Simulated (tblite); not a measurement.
Geometry relaxation, with input and output: C3H5NOSi

System: C3H5NOSi, SMILES N#CCC(=O)[SiH3].
Method: GFN1-xTB, R-SCC (tblite 0.8.0).

The geometry comes from this level: GFN2-xTB.

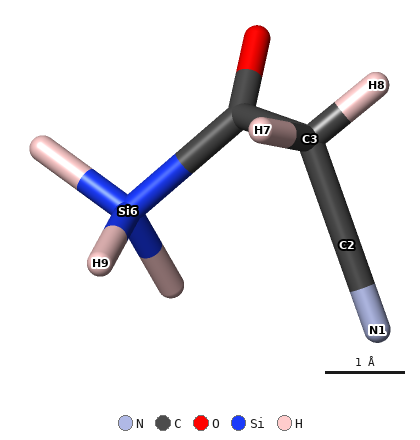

**Figure 1.** The structure as given in the input (stick view, seen at a tilt; atoms are numbered from 1 in the order of the input).

### Input file (job.py)
```python
"""GFN1-xTB geometry optimisation with ASE"""
import json
import numpy as np
from ase import Atom, Atoms
from tblite.ase import TBLite
from ase.units import kJ, mol as mol_
from ase.units import Debye
from ase.optimize import BFGS

atoms = Atoms([
    Atom("N", (-1.967170, -1.834030, -0.072680)),
    Atom("C", (-1.053250, -1.343360, -0.553210)),
    Atom("C", (0.079150, -0.696290, -1.152150)),
    Atom("C", (0.282640, 0.695730, -0.543360)),
    Atom("O", (0.388760, 1.661350, -1.256010)),
    Atom("Si", (0.332870, 0.835440, 1.378800)),
    Atom("H", (0.977190, -1.284700, -0.942700)),
    Atom("H", (-0.064400, -0.621410, -2.234160)),
    Atom("H", (0.778400, -0.461760, 1.887330)),
    Atom("H", (1.274830, 1.903630, 1.690050)),
    Atom("H", (-1.029010, 1.145410, 1.798100)),
])
start = atoms.get_positions()

atoms.calc = TBLite(method="GFN1-xTB", charge=0, multiplicity=1, verbosity=0)
opt = BFGS(atoms, trajectory="opt.traj", logfile="-")
done = opt.run(fmax=0.01, steps=300)
print("converged:", done, "after", opt.nsteps, "steps")
print(f"Potential energy: {atoms.get_potential_energy() / (kJ / mol_):.6f} kJ/mol")
print(f"Dipole: {np.linalg.norm(atoms.get_dipole_moment()) / Debye:.4f} D")
for a, q in zip(atoms, atoms.get_charges()):
    print(f"{a.symbol}{a.index + 1} {q:+.4f}")
print("Final positions (angstrom):")
for a in atoms:
    print(f"{a.symbol:<2} {a.x:12.6f} {a.y:12.6f} {a.z:12.6f}")
print(f"largest displacement {np.linalg.norm(atoms.positions - start, axis=1).max():.4f} angstrom")
json.dump(dict(energy=atoms.get_potential_energy(), forces=atoms.get_forces().tolist(), dipole=atoms.get_dipole_moment().tolist(), charges=atoms.get_charges().tolist(),
               symbols=atoms.get_chemical_symbols(), start=start.tolist(), final=atoms.positions.tolist(), success=bool(done)), open("results.json", "w"))
```

Machine: 1 thread of Arm Neoverse V2, 128 GiB of memory available, shared host.

Run as:
```bash
python job.py
```

### Log
```
Step     Time          Energy          fmax
BFGS:    0 17:24:45     -509.204049        0.861812
BFGS:    1 17:24:45     -509.207951        1.192896
BFGS:    2 17:24:45     -509.216761        0.726028
BFGS:    3 17:24:45     -509.219061        0.877371
BFGS:    4 17:24:45     -509.225581        0.208716
BFGS:    5 17:24:45     -509.230032        0.229501
BFGS:    6 17:24:45     -509.236643        0.431381
BFGS:    7 17:24:45     -509.240999        0.368269
BFGS:    8 17:24:45     -509.246154        0.158832
BFGS:    9 17:24:45     -509.250718        0.218276
BFGS:   10 17:24:46     -509.255607        0.315292
BFGS:   11 17:24:46     -509.260729        0.272981
BFGS:   12 17:24:46     -509.265802        0.186763
BFGS:   13 17:24:46     -509.270142        0.179236
BFGS:   14 17:24:46     -509.274322        0.241281
BFGS:   15 17:24:46     -509.279528        0.312023
BFGS:   16 17:24:46     -509.286891        0.321581
BFGS:   17 17:24:46     -509.296784        0.317525
BFGS:   18 17:24:46     -509.307787        0.242757
BFGS:   19 17:24:46     -509.316428        0.307025
BFGS:   20 17:24:46     -509.321581        0.244854
BFGS:   21 17:24:46     -509.326370        0.218193
BFGS:   22 17:24:46     -509.331016        0.194615
BFGS:   23 17:24:46     -509.335291        0.333107
BFGS:   24 17:24:46     -509.340128        0.303391
BFGS:   25 17:24:46     -509.347221        0.278657
BFGS:   26 17:24:46     -509.358687        0.243202
BFGS:   27 17:24:46     -509.364282        0.238322
BFGS:   28 17:24:46     -509.368709        0.185066
BFGS:   29 17:24:46     -509.372412        0.206400
BFGS:   30 17:24:46     -509.377824        0.240135
BFGS:   31 17:24:46     -509.386717        0.344891
BFGS:   32 17:24:46     -509.393795        0.385079
BFGS:   33 17:24:46     -509.397970        0.218933
BFGS:   34 17:24:46     -509.399922        0.110645
BFGS:   35 17:24:46     -509.401344        0.179742
BFGS:   36 17:24:46     -509.402818        0.225825
BFGS:   37 17:24:46     -509.404872        0.253574
BFGS:   38 17:24:46     -509.408156        0.192444
BFGS:   39 17:24:46     -509.413338        0.276680
BFGS:   40 17:24:46     -509.420930        0.369066
BFGS:   41 17:24:46     -509.429953        0.506633
BFGS:   42 17:24:46     -509.438694        0.481178
BFGS:   43 17:24:46     -509.445540        0.262344
BFGS:   44 17:24:46     -509.448324        0.402522
BFGS:   45 17:24:46     -509.451587        0.195601
BFGS:   46 17:24:46     -509.454907        0.249448
BFGS:   47 17:24:46     -509.461313        0.260225
BFGS:   48 17:24:46     -509.468321        0.255010
BFGS:   49 17:24:46     -509.476925        0.273120
BFGS:   50 17:24:46     -509.482877        0.377193
BFGS:   51 17:24:46     -509.487702        0.399178
BFGS:   52 17:24:46     -509.490323        0.241787
BFGS:   53 17:24:46     -509.492171        0.207882
BFGS:   54 17:24:46     -509.493544        0.153965
BFGS:   55 17:24:46     -509.494378        0.092351
BFGS:   56 17:24:46     -509.494800        0.065959
BFGS:   57 17:24:46     -509.495061        0.066125
BFGS:   58 17:24:46     -509.495422        0.051032
BFGS:   59 17:24:46     -509.495670        0.044090
BFGS:   60 17:24:46     -509.495825        0.026512
BFGS:   61 17:24:46     -509.495907        0.033178
BFGS:   62 17:24:46     -509.495983        0.036156
BFGS:   63 17:24:46     -509.496066        0.029436
BFGS:   64 17:24:46     -509.496134        0.019151
BFGS:   65 17:24:46     -509.496176        0.016224
BFGS:   66 17:24:46     -509.496205        0.018517
BFGS:   67 17:24:46     -509.496248        0.022658
BFGS:   68 17:24:46     -509.496322        0.030354
BFGS:   69 17:24:46     -509.496427        0.037883
BFGS:   70 17:24:46     -509.496525        0.035037
BFGS:   71 17:24:46     -509.496595        0.031121
BFGS:   72 17:24:46     -509.496658        0.027669
BFGS:   73 17:24:46     -509.496760        0.030044
BFGS:   74 17:24:46     -509.496953        0.048364
BFGS:   75 17:24:46     -509.497293        0.082466
BFGS:   76 17:24:46     -509.497768        0.121067
BFGS:   77 17:24:46     -509.498361        0.129995
BFGS:   78 17:24:46     -509.499154        0.135925
BFGS:   79 17:24:46     -509.500272        0.137822
BFGS:   80 17:24:46     -509.501854        0.124548
BFGS:   81 17:24:46     -509.503472        0.102216
BFGS:   82 17:24:46     -509.502765        0.402176
BFGS:   83 17:24:46     -509.504457        0.150075
BFGS:   84 17:24:46     -509.505029        0.066867
BFGS:   85 17:24:46     -509.505187        0.100804
BFGS:   86 17:24:46     -509.505466        0.102919
BFGS:   87 17:24:46     -509.505811        0.060732
BFGS:   88 17:24:46     -509.506106        0.052713
BFGS:   89 17:24:46     -509.506240        0.085991
BFGS:   90 17:24:46     -509.506386        0.042530
BFGS:   91 17:24:46     -509.506437        0.032270
BFGS:   92 17:24:46     -509.506494        0.022412
BFGS:   93 17:24:46     -509.506519        0.011208
BFGS:   94 17:24:46     -509.506527        0.010710
BFGS:   95 17:24:46     -509.506531        0.008899
converged: True after 95 steps
Potential energy: -49159.907262 kJ/mol
Dipole: 2.3605 D
N1 -0.2878
C2 +0.2023
C3 -0.0765
C4 +0.3081
O5 -0.4193
Si6 +0.2879
H7 +0.0883
H8 +0.0856
H9 -0.0842
H10 -0.0535
H11 -0.0510
Final positions (angstrom):
N     -1.609563    -2.617817    -0.383045
C     -0.937506    -1.789282    -0.803297
C     -0.092785    -0.720121    -1.304187
C      0.159139     0.349595    -0.272894
O      0.403190     1.508087    -0.657648
Si     0.382737     1.035567     1.474396
H      0.892542    -1.124707    -1.561721
H     -0.517287    -0.272497    -2.207966
H      0.216108     0.059994     2.558041
H      1.740142     1.525081     1.530109
H     -0.636708     2.046110     1.628223
largest displacement 1.0189 angstrom
```

### Trajectory as extended XYZ (Å, eV, eV/Å), 10 of the 96 frames kept, from step=0 to step=95
```
11
Properties=species:S:1:pos:R:3:forces:R:3 step=0 energy=-509.20405
N    -1.9672   -1.8340   -0.0727   -0.5284  -0.2595   0.3374
C    -1.0533   -1.3434   -0.5532    0.1175   0.0645  -0.0176
C     0.0791   -0.6963   -1.1522    0.2350  -0.0483  -0.6794
C     0.2826    0.6957   -0.5434   -0.0082  -0.4976   0.7036
O     0.3888    1.6614   -1.2560    0.0856   0.5488  -0.3543
Si    0.3329    0.8354    1.3788    0.0192   0.1108  -0.1474
H     0.9772   -1.2847   -0.9427    0.0560   0.0293  -0.0473
H    -0.0644   -0.6214   -2.2342    0.0722  -0.0095  -0.0345
H     0.7784   -0.4618    1.8873   -0.0744   0.1515   0.0987
H     1.2748    1.9036    1.6901   -0.1445  -0.0654   0.0574
H    -1.0290    1.1454    1.7981    0.1700  -0.0246   0.0836
11
Properties=species:S:1:pos:R:3:forces:R:3 step=11 energy=-509.26073
N    -1.9522   -1.8036   -0.0187    0.0476   0.0031  -0.0526
C    -1.0607   -1.3678   -0.5968   -0.0977  -0.0373   0.0832
C     0.0686   -0.7226   -1.2336    0.0348  -0.0416  -0.0312
C     0.2773    0.6261   -0.5391    0.0272  -0.0943   0.2547
O     0.4155    1.6499   -1.1754    0.0397   0.1938  -0.1119
Si    0.3355    0.8540    1.3607   -0.0413  -0.0156   0.1823
H     0.9726   -1.2975   -1.0283    0.1008  -0.1357  -0.0253
H    -0.0528   -0.6335   -2.3110   -0.0906   0.0996  -0.1239
H     0.7541   -0.3997    1.9800    0.0377   0.0283   0.0462
H     1.2390    1.9375    1.7091   -0.0330  -0.0340  -0.1614
H    -0.9969    1.1573    1.8533   -0.0251   0.0336  -0.0601
11
Properties=species:S:1:pos:R:3:forces:R:3 step=21 energy=-509.32637
N    -1.9071   -1.7833   -0.0053   -0.0652  -0.0856  -0.0050
C    -1.0381   -1.3881   -0.6416   -0.0405  -0.0459  -0.0392
C     0.0827   -0.7498   -1.3041   -0.0381  -0.0657  -0.0312
C     0.3345    0.4893   -0.4612   -0.0199  -0.0092   0.1030
O     0.4648    1.5961   -0.9656   -0.0128   0.0421  -0.0239
Si    0.3056    0.8436    1.4029    0.1002   0.0707   0.1805
H     0.9561   -1.4021   -1.2540    0.0800  -0.0128   0.0205
H    -0.1199   -0.5094   -2.3470   -0.0699   0.0600  -0.0799
H     0.7680   -0.2904    2.2092   -0.0842   0.1062  -0.0125
H     1.1877    1.9808    1.5252    0.0675   0.0315   0.0491
H    -1.0342    1.2134    1.8416    0.0828  -0.0913  -0.1615
11
Properties=species:S:1:pos:R:3:forces:R:3 step=32 energy=-509.39380
N    -1.9276   -1.9298   -0.1155   -0.0412  -0.1124  -0.0278
C    -1.0539   -1.4648   -0.6947   -0.0440   0.0715   0.0419
C     0.0516   -0.7578   -1.3158    0.0231  -0.1178  -0.0870
C     0.3966    0.3729   -0.3722   -0.1269   0.2293  -0.2822
O     0.4149    1.5399   -0.7914   -0.0124  -0.2188   0.1956
Si    0.3977    0.9099    1.4306    0.0444   0.0096   0.1456
H     0.9054   -1.4289   -1.4051    0.1222  -0.0680  -0.0050
H    -0.2208   -0.3932   -2.3109    0.0185   0.0662   0.0534
H     0.7569   -0.1129    2.4256   -0.0492   0.0953  -0.0979
H     1.2878    2.0398    1.5464   -0.0025  -0.0379   0.0083
H    -1.0086    1.2250    1.6029    0.0681   0.0831   0.0550
11
Properties=species:S:1:pos:R:3:forces:R:3 step=42 energy=-509.43869
N    -1.9269   -2.1419   -0.3093   -0.0227   0.0364  -0.0317
C    -1.0666   -1.5480   -0.7808   -0.0245  -0.1898   0.0090
C     0.0527   -0.7883   -1.3130   -0.0910   0.0146  -0.0003
C     0.3157    0.3114   -0.3104    0.0253   0.3723  -0.3037
O     0.2613    1.4973   -0.7023    0.0300  -0.2631   0.2644
Si    0.4253    1.0005    1.4400   -0.0401  -0.0851   0.1034
H     0.9126   -1.4611   -1.4186   -0.0473   0.1944   0.0203
H    -0.2142   -0.3436   -2.2796    0.1229  -0.1027   0.0370
H     0.7108   -0.0511    2.4284   -0.0189   0.0986   0.0353
H     1.4388    2.0206    1.5636    0.0485  -0.0683  -0.1364
H    -0.9094    1.5041    1.6819    0.0177  -0.0072   0.0028
11
Properties=species:S:1:pos:R:3:forces:R:3 step=53 energy=-509.49217
N    -1.9369   -2.3330   -0.5354    0.1844   0.0907  -0.0313
C    -1.0593   -1.6705   -0.8651   -0.1135  -0.0582  -0.0140
C     0.0191   -0.7839   -1.2781   -0.0155   0.0061   0.0368
C     0.1786    0.3240   -0.2610    0.0037   0.0067   0.0199
O     0.1228    1.5098   -0.6349   -0.0101  -0.0202  -0.0288
Si    0.4289    1.0396    1.4756    0.0150  -0.1265  -0.0811
H     0.9596   -1.3440   -1.3237   -0.0507   0.0125   0.0434
H    -0.1917   -0.3698   -2.2697   -0.0086   0.0260   0.0387
H     0.6585    0.0227    2.5145   -0.0406   0.0715  -0.0007
H     1.6150    1.8591    1.4002   -0.0022   0.0059   0.0143
H    -0.7945    1.7458    1.7776    0.0381  -0.0147   0.0028
11
Properties=species:S:1:pos:R:3:forces:R:3 step=63 energy=-509.49607
N    -1.9189   -2.3714   -0.5618    0.0240   0.0041  -0.0028
C    -1.0619   -1.6818   -0.8858   -0.0161  -0.0133   0.0208
C     0.0093   -0.7797   -1.2738   -0.0125   0.0019   0.0002
C     0.1606    0.3241   -0.2561    0.0008  -0.0091   0.0234
O     0.1039    1.5078   -0.6336    0.0061   0.0180  -0.0018
Si    0.4356    1.0358    1.4737   -0.0089  -0.0098   0.0033
H     0.9515   -1.3351   -1.3055    0.0038  -0.0019  -0.0039
H    -0.1915   -0.3542   -2.2611   -0.0009   0.0057  -0.0198
H     0.6406    0.0451    2.5391   -0.0086   0.0071  -0.0173
H     1.6356    1.8335    1.3828    0.0074  -0.0037   0.0061
H    -0.7649    1.7759    1.7820    0.0049   0.0010  -0.0083
11
Properties=species:S:1:pos:R:3:forces:R:3 step=74 energy=-509.49695
N    -1.8955   -2.3917   -0.5409    0.0154   0.0180  -0.0105
C    -1.0579   -1.6849   -0.8780   -0.0222  -0.0294   0.0284
C    -0.0009   -0.7711   -1.2766   -0.0042   0.0065   0.0105
C     0.1581    0.3317   -0.2599    0.0039  -0.0032   0.0185
O     0.1301    1.5176   -0.6351   -0.0007  -0.0046  -0.0308
Si    0.4338    1.0350    1.4721   -0.0474  -0.0014   0.0096
H     0.9444   -1.3208   -1.3085    0.0260  -0.0027  -0.0232
H    -0.2068   -0.3515   -2.2652   -0.0083   0.0135  -0.0139
H     0.6136    0.0338    2.5319   -0.0042   0.0164  -0.0045
H     1.6463    1.8149    1.3930   -0.0008  -0.0051   0.0147
H    -0.7650    1.7870    1.7672    0.0425  -0.0079   0.0014
11
Properties=species:S:1:pos:R:3:forces:R:3 step=84 energy=-509.50503
N    -1.6973   -2.5645   -0.4264   -0.0176  -0.0334   0.0032
C    -0.9735   -1.7708   -0.8268    0.0382   0.0548  -0.0022
C    -0.0702   -0.7350   -1.2961    0.0063   0.0122  -0.0156
C     0.1485    0.3436   -0.2662    0.0230   0.0240  -0.0228
O     0.3287    1.5135   -0.6529   -0.0104  -0.0267   0.0107
Si    0.3940    1.0348    1.4754    0.0030  -0.0093   0.0046
H     0.9182   -1.1689   -1.4865   -0.0216  -0.0115   0.0018
H    -0.4293   -0.2885   -2.2287   -0.0091  -0.0234   0.0057
H     0.3357    0.0425    2.5564   -0.0345   0.0210  -0.0057
H     1.7190    1.6055    1.4914    0.0311   0.0094  -0.0058
H    -0.6739    1.9878    1.6604   -0.0083  -0.0172   0.0261
11
Properties=species:S:1:pos:R:3:forces:R:3 step=95 energy=-509.50653
N    -1.6096   -2.6178   -0.3830   -0.0057  -0.0032   0.0026
C    -0.9375   -1.7893   -0.8033    0.0071   0.0051  -0.0019
C    -0.0928   -0.7201   -1.3042    0.0038  -0.0010  -0.0009
C     0.1591    0.3496   -0.2729   -0.0008   0.0000  -0.0006
O     0.4032    1.5081   -0.6576   -0.0023   0.0038   0.0005
Si    0.3827    1.0356    1.4744   -0.0004   0.0010  -0.0005
H     0.8925   -1.1247   -1.5617   -0.0028  -0.0001  -0.0014
H    -0.5173   -0.2725   -2.2080    0.0006  -0.0022   0.0031
H     0.2161    0.0600    2.5580   -0.0015  -0.0026   0.0009
H     1.7401    1.5251    1.5301   -0.0016  -0.0001  -0.0003
H    -0.6367    2.0461    1.6282    0.0036  -0.0006  -0.0014
```

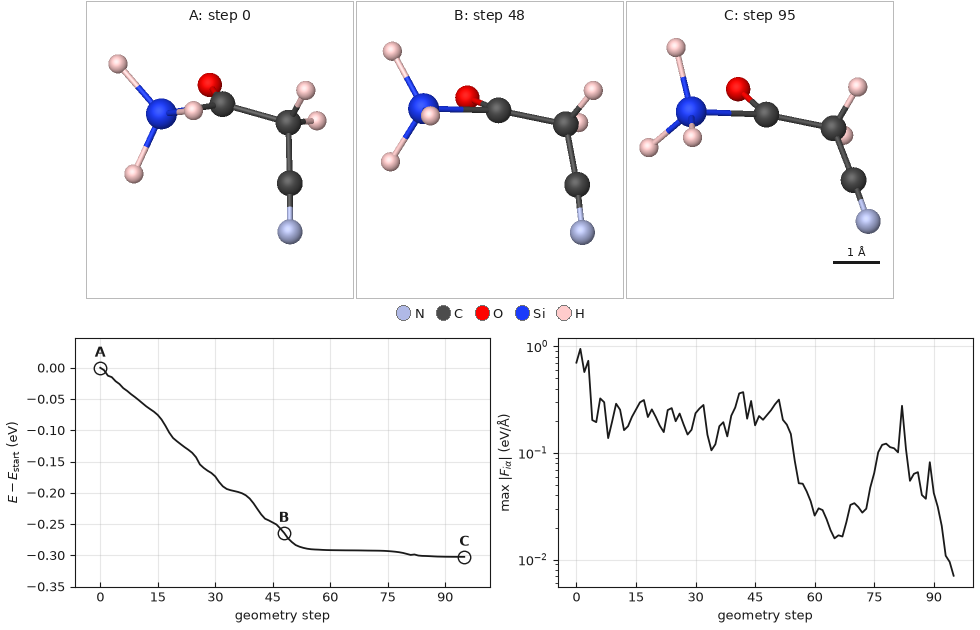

**Figure 2.** Frames of the relaxation (ball-and-stick view, seen at a tilt) above the curves, on which the letters mark them (steps are counted from 0).

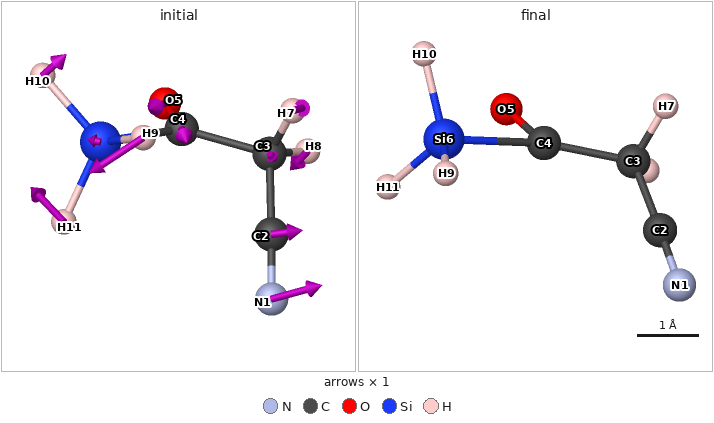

**Figure 3.** Before (left) and after (right) the relaxation, at one scale (ball-and-stick view, seen at a tilt). The pink arrows give the displacements, at true length. The largest move after the best rigid fit is that of H9, 1.07 Å. By element the largest moves are H 1.07 Å, N 0.92 Å, O 0.62 Å, C 0.54 Å, Si 0.23 Å. Distances before and after: C4–O5 1.205 → 1.245 Å, C4–Si6 1.928 → 1.890 Å, C3–C4 1.533 → 1.507 Å, C2–C3 1.435 → 1.452 Å. Among the angles that change: C3–C4–Si6 117.7° → 155.5°, O5–C4–Si6 122.0° → 85.7°, C4–Si6–H9 106.9° → 115.3°. After 95 geometry steps the energy has fallen by 0.302 eV. The largest force component goes from 0.7 to 0.0071 eV/Å. (Atoms are counted from 1 in the order of the input.)

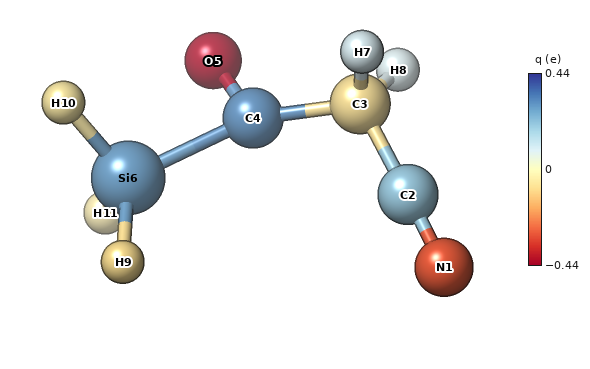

**Figure 4.** Mulliken charges, as the colour of each atom (ball-and-stick view, seen at a tilt; atoms are numbered from 1 in the order of the input). By element: N −0.29, C −0.08 to +0.31, O −0.42, Si +0.29 and H −0.08 to +0.09 e.

### Key numbers

```tsv
quantity	value
outcome	converged
total energy	−18.724020 hartree
largest force	0.009 eV/Å
dipole moment	2.36 D
wall time	1.1 s
peak memory	0.11 GiB
```

The record of the run, not the program, notes: bonds changed in the optimisation.
